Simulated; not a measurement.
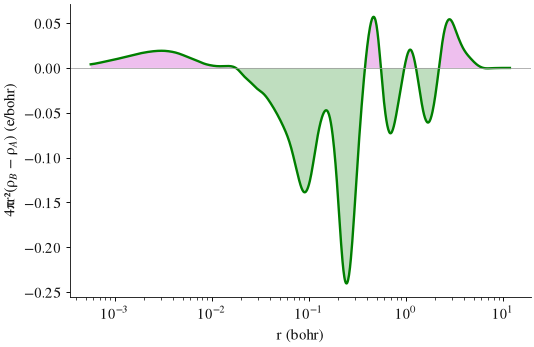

The Ac²⁺ ion in [Rn] 7s1 was computed by two methods: OLYP; exchange-only PBE. Both runs are scalar-relativistic and spherical. Computed with the in-house radial solver.

The plot shows the radial density of run B less that of run A; on the logarithmic r axis, areas aren't charges.

A is OLYP and B is exchange-only PBE.

Q: Where does the charge move between the methods?

Answer: B holds 0.093 electrons more than A where the difference is positive (most at r = 0.47 bohr) and as many fewer where it is negative (most at r = 0.25 bohr), out of 87 electrons.

Of two timed runs behind this, the shorter took 0.24 s of wall time and the longer 0.34 s, on one thread (processor not recorded).
